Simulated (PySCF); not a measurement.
**CH14N2OSi4 (SMILES CN[SiH2]O[SiH2]N([SiH3])[SiH3]): density, localisation and related maps**

```
atom    x (Å)    y (Å)    z (Å)
   C   3.9727  -0.8623  -0.8492
   N   2.5787  -0.5432  -0.6722
  Si   1.9947   0.5070   0.5444
   O   0.3876   0.4501   0.3515
  Si  -0.9631   1.3079   0.5255
   N  -2.2250   0.2140   0.0755
  Si  -3.8411   0.8387   0.1769
  Si  -1.7817  -1.4152  -0.3655
   H   4.1726  -1.1280  -1.8887
   H   4.5640   0.0137  -0.5944
   H   4.3017  -1.6899  -0.2110
   H   1.9683  -1.2863  -0.9798
   H   2.2520   0.1250   1.9400
   H   2.5038   1.8524   0.2754
   H  -1.0862   1.7229   1.9230
   H  -0.9220   2.4567  -0.3770
   H  -4.1825   1.0761   1.5836
   H  -4.7353  -0.1468  -0.4237
   H  -3.8956   2.1092  -0.5500
   H  -3.0390  -2.1036  -0.6636
   H  -0.9303  -1.3944  -1.5578
   H  -1.1048  -2.0846   0.7480
```

Geometry: GFN2-xTB.

These are results of PBE0/pcSseg-1, SCF density, gas phase, non-relativistic in PySCF 2.14.0, not measurements.

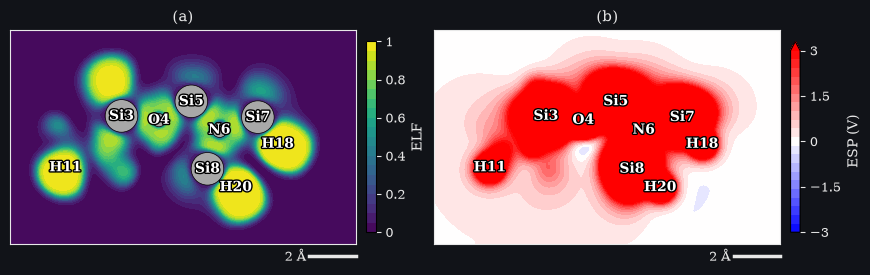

Figure 1. (a) ELF; (b) molecular electrostatic potential on the plane of atoms O4, Si5 and N6. Grey discs cover the atomic cores in the ELF map.

> Read the bonding off the picture.

- Atoms in the plane: Si, O, N and H.
- Si–O (1.61 Å): the ELF peaks at about 0.85 between the atoms; a short, strongly polar bond.
- Si–N (1.73 Å): the ELF peaks at about 0.90 between the atoms, as expected for a polar covalent bond.
- Si–H (1.46 Å): the ELF climbs to about 1 towards the hydrogen, as it does in any bond to H.
- In this plane, outside the dense part of the molecule, the potential is most negative (−0.3 V) near O4.

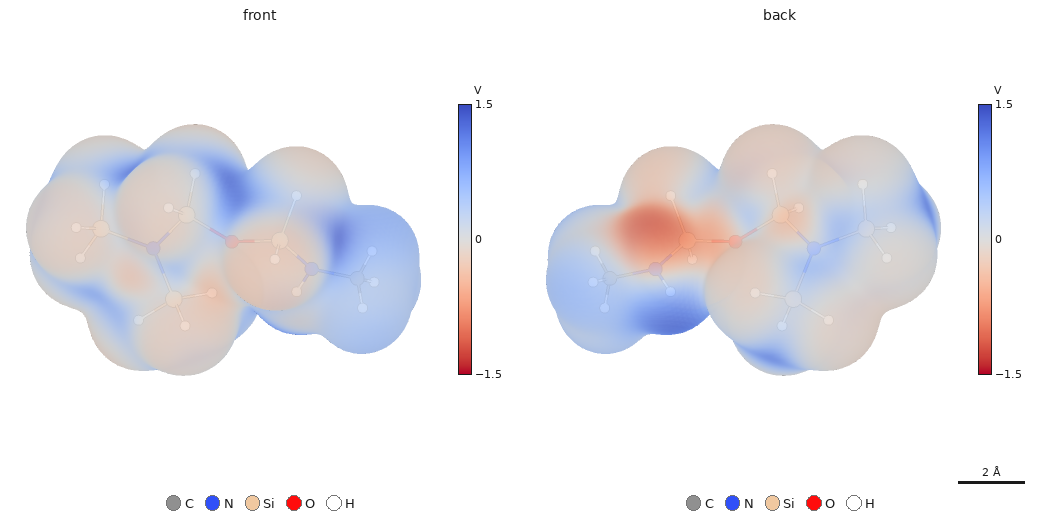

Figure 2. The electrostatic potential painted on the density surface at 0.001 e/bohr³, seen from the front and from behind; the colour scale runs from red (negative) to blue (positive).

> Describe the electrostatic potential map.

The most negative region (about −1.0 V, or −23 kcal/mol for a unit charge) lies over N2, the most positive (about +1.1 V, or +25 kcal/mol for a unit charge) over Si3, Si5 and H12.

> What dipole moment does the calculation give?

Its dipole moment is 1.18 D.

The PBE0/pcSseg-1 NMR shielding run behind this (22 atoms in its input) needed 46 s (wall time) on one thread of Intel Xeon 6975P-C, with a peak memory of 1 GiB. The host was shared with other jobs.
